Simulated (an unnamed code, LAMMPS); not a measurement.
# Liquid methanol at 298 K (96 atoms) in motion, part 3 of 3

Wanted: a short trajectory of liquid methanol at 298 K (96 atoms) with its pair distributions.

unnamed code; Kohn-Sham DFT, LDA, PAW (set soft_2), plane waves.

The cell: 16 C, 16 O and 64 H. The network of contacts between molecules at the start is that of the classical potential that made the cell. The functional has no dispersion term. The density was typed from a rule of thumb and may lie off the real one at this temperature. The Brillouin zone is sampled at Γ only, in a cell whose shortest periodic width is 10 Å.

So far, density (g/cm³): step 5 (distances and neighbours late in the run) 0.791.

## (6) Single point at the last frame

The last frame is solved again with fuller output, to read the electronic structure of a thermally displaced geometry.

Contents of input.yaml:

```yaml
crystal:
  lattice:
    - [10.24796, 0.0, 0.0]
    - [0.0, 10.24796, 0.0]
    - [0.0, 0.0, 10.24796]
  atoms:
    - { symbol: C, position: [0.68237, 0.39634, 0.89953] }
    - { symbol: O, position: [0.59547, 0.47531, 0.9582] }
    - { symbol: H, position: [0.76745, 0.38527, 0.96038] }
    - { symbol: H, position: [0.71331, 0.43126, 0.79974] }
    - { symbol: H, position: [0.63415, 0.29841, 0.87979] }
    - { symbol: H, position: [0.61796, 0.50014, 0.05352] }
    - { symbol: C, position: [0.54381, 0.63465, 0.68884] }
    - { symbol: O, position: [0.53992, 0.69541, 0.81219] }
    - { symbol: H, position: [0.55623, 0.52952, 0.67828] }
    - { symbol: H, position: [0.62106, 0.67916, 0.6247] }
    - { symbol: H, position: [0.44541, 0.65133, 0.64358] }
    - { symbol: H, position: [0.54777, 0.62664, 0.87353] }
    - { symbol: C, position: [0.11653, 0.39014, 0.96698] }
    - { symbol: O, position: [0.10852, 0.42814, 0.09675] }
    - { symbol: H, position: [0.21391, 0.40582, 0.92827] }
    - { symbol: H, position: [0.04406, 0.42253, 0.89471] }
    - { symbol: H, position: [0.11827, 0.28183, 0.95818] }
    - { symbol: H, position: [0.02086, 0.47327, 0.11805] }
    - { symbol: C, position: [0.02607, 0.99464, 0.92697] }
    - { symbol: O, position: [0.08939, 0.90192, 0.84722] }
    - { symbol: H, position: [0.10948, 0.04882, 0.97659] }
    - { symbol: H, position: [0.9711, 0.94254, 0.00264] }
    - { symbol: H, position: [0.96024, 0.06757, 0.87431] }
    - { symbol: H, position: [0.16318, 0.95395, 0.80883] }
    - { symbol: C, position: [0.45002, 0.90756, 0.49302] }
    - { symbol: O, position: [0.512, 0.89572, 0.37032] }
    - { symbol: H, position: [0.42259, 0.80909, 0.51711] }
    - { symbol: H, position: [0.35771, 0.96413, 0.4861] }
    - { symbol: H, position: [0.50207, 0.95404, 0.57644] }
    - { symbol: H, position: [0.54868, 0.97963, 0.34484] }
    - { symbol: C, position: [0.30653, 0.22927, 0.22637] }
    - { symbol: O, position: [0.2656, 0.35192, 0.27176] }
    - { symbol: H, position: [0.36061, 0.19456, 0.3145] }
    - { symbol: H, position: [0.38671, 0.24749, 0.14748] }
    - { symbol: H, position: [0.23574, 0.15619, 0.19793] }
    - { symbol: H, position: [0.1981, 0.38791, 0.20828] }
    - { symbol: C, position: [0.87314, 0.79174, 0.61076] }
    - { symbol: O, position: [0.94223, 0.72831, 0.71986] }
    - { symbol: H, position: [0.77314, 0.81636, 0.64359] }
    - { symbol: H, position: [0.86069, 0.72856, 0.52296] }
    - { symbol: H, position: [0.92316, 0.88393, 0.58938] }
    - { symbol: H, position: [0.00276, 0.77743, 0.77893] }
    - { symbol: C, position: [0.58402, 0.20729, 0.46677] }
    - { symbol: O, position: [0.59449, 0.14365, 0.34256] }
    - { symbol: H, position: [0.55465, 0.30965, 0.45274] }
    - { symbol: H, position: [0.6784, 0.19964, 0.52291] }
    - { symbol: H, position: [0.51227, 0.15822, 0.53197] }
    - { symbol: H, position: [0.68682, 0.16309, 0.3169] }
    - { symbol: C, position: [0.93431, 0.16955, 0.23962] }
    - { symbol: O, position: [0.83408, 0.20679, 0.32604] }
    - { symbol: H, position: [0.0195, 0.24046, 0.23721] }
    - { symbol: H, position: [0.90785, 0.16169, 0.13424] }
    - { symbol: H, position: [0.9623, 0.07334, 0.27183] }
    - { symbol: H, position: [0.86451, 0.26433, 0.39526] }
    - { symbol: C, position: [0.17874, 0.53311, 0.61854] }
    - { symbol: O, position: [0.04956, 0.49054, 0.62947] }
    - { symbol: H, position: [0.23745, 0.44533, 0.59893] }
    - { symbol: H, position: [0.20619, 0.55992, 0.71645] }
    - { symbol: H, position: [0.19538, 0.61387, 0.55447] }
    - { symbol: H, position: [0.00252, 0.56706, 0.66678] }
    - { symbol: C, position: [0.94665, 0.56493, 0.33556] }
    - { symbol: O, position: [0.91033, 0.52067, 0.21161] }
    - { symbol: H, position: [0.95801, 0.66944, 0.33197] }
    - { symbol: H, position: [0.03699, 0.51421, 0.37198] }
    - { symbol: H, position: [0.8711, 0.53106, 0.41023] }
    - { symbol: H, position: [0.81351, 0.53058, 0.19728] }
    - { symbol: C, position: [0.64218, 0.68646, 0.15468] }
    - { symbol: O, position: [0.65774, 0.5504, 0.18518] }
    - { symbol: H, position: [0.67434, 0.71247, 0.0516] }
    - { symbol: H, position: [0.70112, 0.74755, 0.22126] }
    - { symbol: H, position: [0.54151, 0.7185, 0.16936] }
    - { symbol: H, position: [0.55858, 0.52234, 0.22445] }
    - { symbol: C, position: [0.66308, 0.02897, 0.82059] }
    - { symbol: O, position: [0.54884, 0.95667, 0.81166] }
    - { symbol: H, position: [0.67801, 0.08228, 0.91475] }
    - { symbol: H, position: [0.66124, 0.10307, 0.74332] }
    - { symbol: H, position: [0.75344, 0.96426, 0.79729] }
    - { symbol: H, position: [0.56732, 0.85705, 0.82822] }
    [... 12 atom lines left out ...]
    - { symbol: C, position: [0.31236, 0.18411, 0.74378] }
    - { symbol: O, position: [0.29981, 0.05339, 0.78545] }
    - { symbol: H, position: [0.21749, 0.23372, 0.75911] }
    - { symbol: H, position: [0.34294, 0.19767, 0.64478] }
    - { symbol: H, position: [0.37868, 0.24334, 0.80098] }
    - { symbol: H, position: [0.38894, 0.00755, 0.77279] }
kpoints:
  mp_grid: { grid: [1, 1, 1] }
hamiltonian:
  xc: lda
scf:
  occupations: { method: fermi_dirac, width: 0.05 }
output:
  forces: true
  stress: true
  populations: true
  dos:
    method: { smearing: { sigma: 0.08 } }
    de: 0.1
    projected: { site_lists: { C: [C], H: [H], O: [O] } }
  eigenvalues: true
  write_density: true
  write_potential: true
  volumetric_format: npy
```

On the command line:

```bash
dft run input.yaml --threads 4 --pin off --max-ram 8192MiB --backend cpu --events-out ev --progress --plain --runs-dir out
```

The program printed:

```text
[...]
Crystal: 96 atoms, lattice volume = 1076.248 Å³
Basis set: ecut = 420 eV, 21079 PW (Γ)
Bands: 208, of which v1, the nominal top of the filled ones, is band 112 counted from 1 (111 counted from 0)
Symmetry: 1 space group operations
[...]
k-points: 1
[...]
SCF iter   1: F=—  HF=-13769.655321 eV  |F-HF|=—  |Δ(HF+E_count)|=         —  Δρ=8.70e-3  dr2=5.52e-1  ethr=1.77e-3  ⟨swp⟩=6.0  Hψ=972  notcnv=0  defer=37
[...]
SCF iter  10: F=-13769.473105 eV  HF=-13769.473105 eV  |F-HF|=4.28e-8  |Δ(HF+E_count)|=   1.29e-7  Δρ=1.15e-6  dr2=1.80e-8  ethr=4.46e-11  ⟨swp⟩=10.0  Hψ=1097  notcnv=0
SCF 1 converged in 10 iterations: F = -13769.473105 eV  dr2 = 1.80e-8
[...]
SCF converged after 10 iterations
Free energy (F): -13769.473105 eV
[...]
Internal energy: -13769.473105 eV  (E = F + TS)
E sigma→0 (E₀):  -13769.473105 eV
Fermi energy:    0.090169 eV
[...]
--- Forces (eV/Å), atoms counted from 1 ---
  atom   1  C     -0.13979653    -1.40675152    -1.53445541
  atom   2  O     -1.74138489     1.93492859     0.65216201
  atom   3  H      0.95340118    -0.44391226     0.30046278
  atom   4  H     -0.01804852     0.06072545     0.56766558
  atom   5  H      0.64090206     0.35017111     0.21091519
  atom   6  H      0.33524269    -0.40918973    -0.59058139
  atom   7  C     -0.80779832     1.45560531    -1.26620957
  atom   8  O      0.33600076     0.75590287    -1.47015558
  atom   9  H      0.30141055    -0.51712676     0.96310853
  atom  10  H     -0.52317565    -0.09052737     0.35013245
  atom  11  H      0.52545078     0.07648027    -0.14848253
  atom  12  H      0.42341755    -1.67382148     1.89257425
  atom  13  C      0.73808432    -1.69278172    -0.27374006
  atom  14  O     -1.12162569     0.81394681    -0.21226782
[...]
atom  95  H      0.74923813     0.06030393     0.73951689
  atom  96  H     -0.92775154     0.58278652     0.65733084
  max |Σ_I F_I| component: 1.43e-4 eV/Å
--- Stress (GPa, compression-positive) ---
       -0.396363       0.211138       0.012308
        0.211138      -0.362327       0.211434
        0.012308       0.211434      -1.244084
  P = ⅓ Tr σ = -0.6676 GPa (-6.676 kbar)
--- Band table (eV) ---
[...]
--- Löwdin populations: 96 sites ---
  site symbol       q [e]
     0      C      4.2270
     1      O      6.5194
     2      H      0.8226
[...]
95      H      0.6187
  spilling = 0.012397 (of n_electrons = 224.000000)
```

Wall time 8.8 s (4 threads of Arm Neoverse V2, shared host); peak memory 0.92 GiB; 33 s of CPU time.

Read from the output:

- free energy: -13769.4731 eV
- free energy per atom: -143.4320 eV/atom
- SCF cycles: 10
- pressure: -0.6676 GPa
- r.m.s. force component: 0.7101 eV/Å
- longest force: 3.338 eV/Å
- Fermi energy: 0.09017 eV
- gap (highest filled to lowest empty level): 4.247 eV
- spilling of the projection: 0.0124

Length of the force by element:

| element | coordination | atoms | mean length of the force (eV/Å) | spread | least | most |
| --- | --- | --- | --- | --- | --- | --- |
| C | all | 16 | 1.75 | 0.609 | 0.934 | 3.34 |
| H | all | 64 | 0.804 | 0.448 | 0.0463 | 2.56 |
| O | all | 16 | 1.38 | 0.595 | 0.344 | 2.68 |

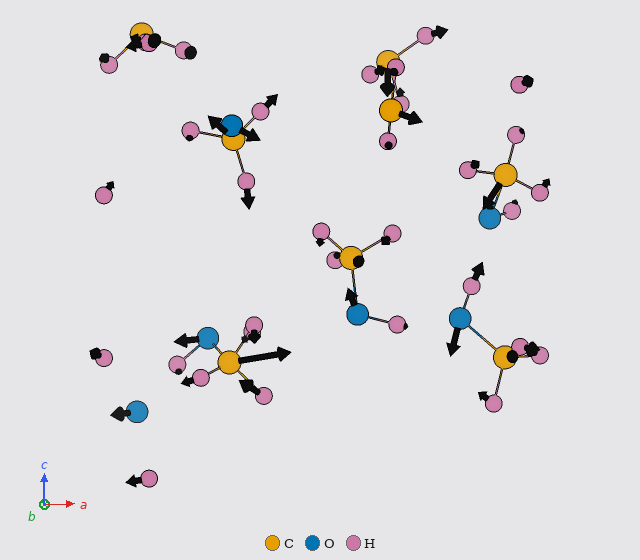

Forces as arrows; the longest in the cell is 3.34 eV/Å. Drawn is a slice 4 Å thick, seen along the normal of the ac plane. Bonds to atoms that aren't drawn are left out.

Löwdin charges by element (they lack the spilled electrons, 0.029 e an atom on average):

| element | coordination | atoms | mean charge (e) | spread | least | most |
| --- | --- | --- | --- | --- | --- | --- |
| C | all | 16 | -0.252 | 0.0156 | -0.289 | -0.227 |
| H | all | 64 | 0.232 | 0.0872 | 0.145 | 0.400 |
| O | all | 16 | -0.503 | 0.0239 | -0.550 | -0.463 |

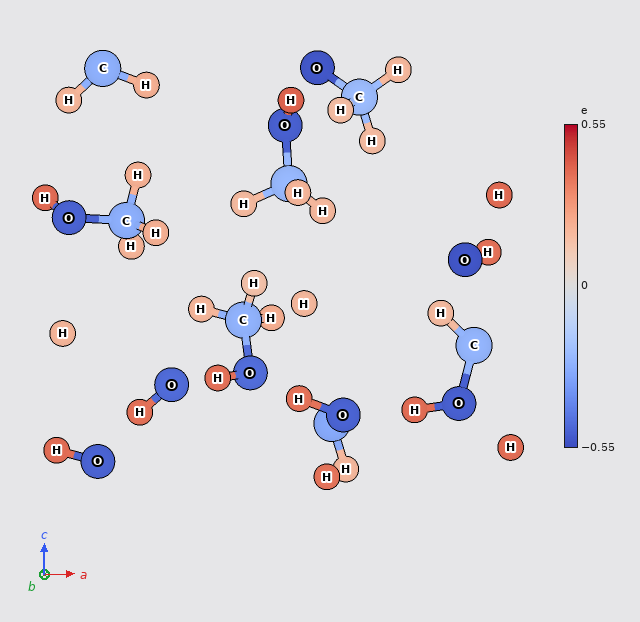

Atoms coloured by Löwdin charge. Drawn is a slice 4 Å thick, seen along the normal of the ac plane. Bonds to atoms that aren't drawn are left out.

Density of states as counts of states in windows of 1 eV (from the Fermi level), total and the larger projections:

| from (eV) | to (eV) | total | O p | C p | H s | C s |
| --- | --- | --- | --- | --- | --- | --- |
| -18 | -14 | 0.0 | 0.0 | 0.0 | 0.0 | 0.0 |
| -14 | -13 | 19.9 | 3.7 | 0.6 | 6.6 | 7.6 |
| -13 | -12 | 12.1 | 2.1 | 0.4 | 4.0 | 4.6 |
| -12 | -11 | 0.0 | 0.0 | 0.0 | 0.0 | 0.0 |
| -11 | -10 | 4.0 | 2.0 | 0.7 | 1.0 | 0.1 |
| -10 | -9 | 20.1 | 9.2 | 5.3 | 4.6 | 0.4 |
| -9 | -8 | 8.2 | 3.5 | 2.5 | 1.8 | 0.2 |
| -8 | -7 | 37.6 | 11.3 | 17.1 | 8.1 | 0.1 |
| -7 | -6 | 26.1 | 8.5 | 11.6 | 5.2 | 0.1 |
| -6 | -5 | 9.9 | 2.4 | 3.7 | 3.3 | 0.0 |
| -5 | -4 | 15.1 | 7.0 | 3.4 | 3.8 | 0.0 |
| -4 | -3 | 19.9 | 13.7 | 2.2 | 3.4 | 0.0 |
| -3 | -2 | 19.1 | 14.2 | 1.6 | 3.0 | 0.0 |
| -2 | 2 | 0.0 | 0.0 | 0.0 | 0.0 | 0.0 |
| 2 | 3 | 6.8 | 0.2 | 1.0 | 2.4 | 0.8 |
| 3 | 4 | 18.4 | 0.6 | 2.7 | 5.6 | 1.8 |
| 4 | 5 | 21.4 | 0.6 | 3.5 | 6.2 | 1.2 |

The curve was stored every 0.10 eV, coarse against its broadening of 0.08 eV, so these counts are rough.

Between -23 and -18 eV lie 32 more states.

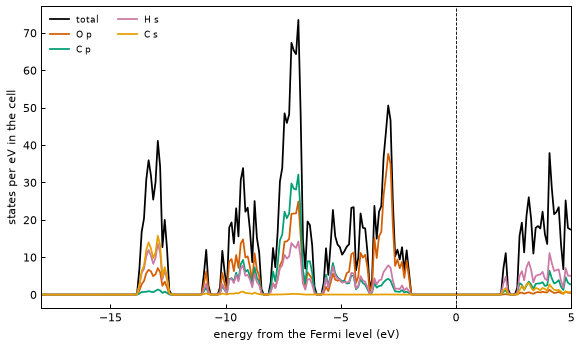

Total and projected density of states, with the broadening of the input.

The levels nearest the highest filled one (over half full), pooled over k-points and spins:

| level less the highest filled one (eV) | occupation |
| --- | --- |
| -0.746 | 2 |
| -0.665 | 2 |
| -0.589 | 2 |
| -0.398 | 2 |
| -0.216 | 2 |
| 0 | 2 |
| 4.25 | 0 |
| 4.90 | 0 |
| 4.97 | 0 |
| 5.14 | 0 |
| 5.24 | 0 |
| 5.31 | 0 |

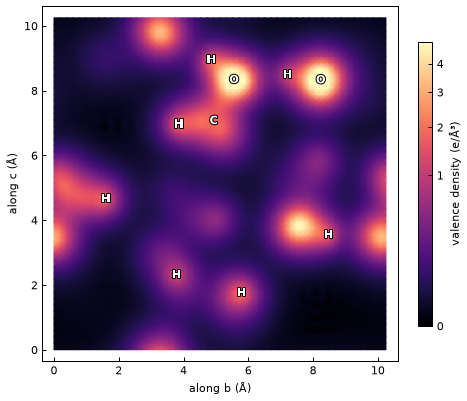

Valence density in the bc plane at fractional x = 0.548, with atoms of C and O and H within 0.2 Å of it. It is the smooth field of the valence electrons, not physical close to the nuclei. The map starts off the cell's origin, so that atoms lie inside it. The colour scale is stretched toward low values.

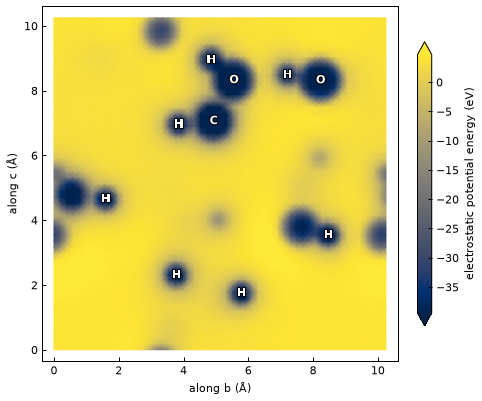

Electrostatic potential energy in the bc plane at fractional x = 0.548, with atoms of C and O and H within 0.2 Å of it. With pseudopotentials it is smooth inside the atoms' cores, unlike the true potential. The map starts off the cell's origin, so that atoms lie inside it.

Mean Löwdin charges: C -0.25, H +0.23, O -0.50 e (they miss 1.2 % of the electrons, so they add up to more than the cell's charge). The largest share in the top eV of filled states is O p (75 % of the projected weight), and in the lowest eV of empty states H s (51 % of the projected weight).

Local excerpt of 9 atoms (numbers count through the whole input) about H4, picked at random; x, y, z are measured from there.

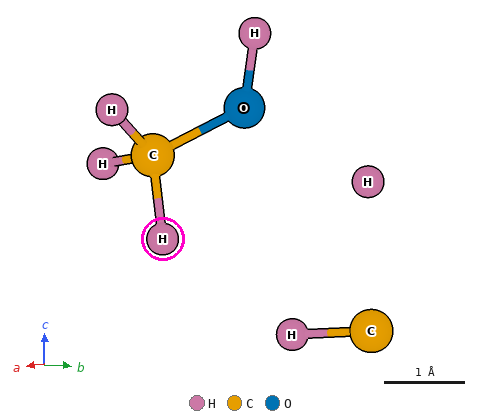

The atoms of the table, within 2.9 Å (arrows a, b, c point along x, y, z); some may hide others; the central atom is ringed.

| atom | x | y | z | distance (Å) | bonds | Löwdin charge (e) | Fx | Fy | Fz (eV/Å) |
| --- | --- | --- | --- | --- | --- | --- | --- | --- | --- |
| H4 | 0.00 | 0.00 | 0.00 | 0.00 | 1 | 0.17 | -0.02 | 0.06 | 0.57 |
| C1 | -0.32 | -0.36 | 1.02 | 1.13 | 4 | -0.23 | -0.14 | -1.41 | -1.53 |
| H5 | -0.81 | -1.36 | 0.82 | 1.78 | 1 | 0.16 | 0.64 | 0.35 | 0.21 |
| H3 | 0.55 | -0.47 | 1.65 | 1.80 | 1 | 0.18 | 0.95 | -0.44 | 0.30 |
| O2 | -1.21 | 0.45 | 1.62 | 2.07 | 2 | -0.52 | -1.74 | 1.93 | 0.65 |
| H9 | -1.61 | 1.01 | -1.24 | 2.27 | 1 | 0.19 | 0.30 | -0.52 | 0.96 |
| H12 | -1.70 | 2.00 | 0.76 | 2.73 | 1 | 0.40 | 0.42 | -1.67 | 1.89 |
| H6 | -0.98 | 0.71 | 2.60 | 2.87 | 1 | 0.36 | 0.34 | -0.41 | -0.59 |
| C7 | -1.74 | 2.08 | -1.14 | 2.94 | 4 | -0.24 | -0.81 | 1.46 | -1.27 |

The column of bonds counts only the pairs H-C within 1.34 Å, H-O within 1.21 Å, C-O within 1.73 Å; other neighbours, such as metal atoms beside each other in a compound, aren't counted, and periodic images can show an atom twice.

## (7) Outcome

| Quantity | Value |
| --- | --- |
| mean temperature, second half | 293.9 K |
| temperature swing, second half | 21.65 K |
| free energy per atom | -143.4320 eV/atom |
| pressure | -0.6676 GPa |
| r.m.s. force component | 0.7101 eV/Å |
| gap (highest filled to lowest empty level) | 4.247 eV |
| wall time of the 3 DFT runs | 34 min |

**Reading.** Over the second half of 467 fs the temperature averages 294 K with swings of 22 K r.m.s. The run spans 0.47 ps, too short for its means to be equilibrium values. By these cutoffs all C atoms have 4, all H atoms have 1 and all O atoms have 2 bonded neighbours. The highest filled and lowest empty levels differ by 4.25 eV (at Γ alone); a local or semilocal functional tends to put such gaps too low. In a disordered cell it changes from sample to sample and from frame to frame.

What to keep in mind: The network of contacts between molecules at the start is that of the classical potential that made the cell; DFT moved the atoms only locally, and no bond changed. The pressure of a single frame lacks the kinetic term, about 0.36 GPa here.

[Logs are printed without paths, hosts, clocks, repeated set-up lines and the standing remarks that a program may print on its own settings, such as how far it seeks lower states.]

[Hosts, paths, dates, database ids (printed as entryN), source tags and the programs' standing remarks are cut or masked in the printed files.]
